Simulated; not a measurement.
```yaml
atoms:
  - { symbol: C, position_ang: [0.2817, -1.3025, 0.8345] }
  - { symbol: Cl, position_ang: [-2.3992, 0.1632, -1.7398] }
  - { symbol: Cl, position_ang: [0.9460, 2.0390, -2.6686] }
  - { symbol: Cl, position_ang: [-0.8252, 2.5379, 0.8234] }
  - { symbol: Hf, position_ang: [-0.3735, 1.0886, -0.9762] }
  - { symbol: N, position_ang: [0.6928, -0.4172, -0.2375] }
  - { symbol: H, position_ang: [0.2240, -2.3539, 0.5043] }
  - { symbol: H, position_ang: [-0.7220, -1.0265, 1.1977] }
  - { symbol: H, position_ang: [0.9619, -1.2466, 1.7017] }
  - { symbol: H, position_ang: [1.6190, -0.6426, -0.5990] }
```

Geometry: PBE0-D4/def2-SVP; core potentials replace the inner electrons of Hf.

These are results of isolated molecule in a Gaussian basis; Kohn-Sham density functional theory, functional PBE0, not measurements.

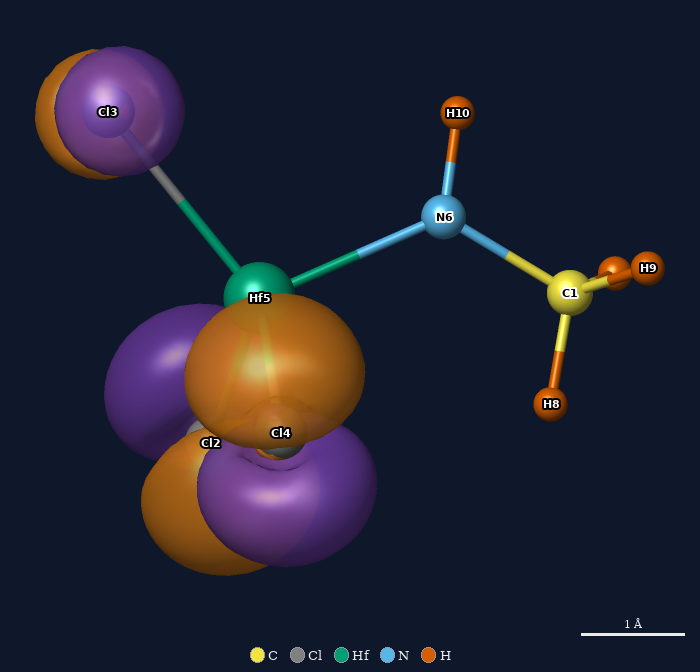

CH4Cl3HfN. The HOMO−1 at ±0.15 Å⁻³ᐟ² (orange and purple are the two phases), seen at a tilt.

### Describe this orbital and give its energy.

It lies mainly on Cl2 (about 40 %), Cl4 (about 40 %) and Cl3 (about 15 %); largely a combination of lone pairs on Cl2, Cl4 and Cl3. Its energy is −9.30 eV.

Cost: the run behind this (10 atoms in its input) took 9.9 s on 2 threads of Arm Neoverse V2. Command: `dft run input.yaml --threads 2 --pin off --max-ram 6090MiB --events-out events.jsonl --progress --plain --runs-dir runs`. The host was shared with other jobs. The program was a development build.
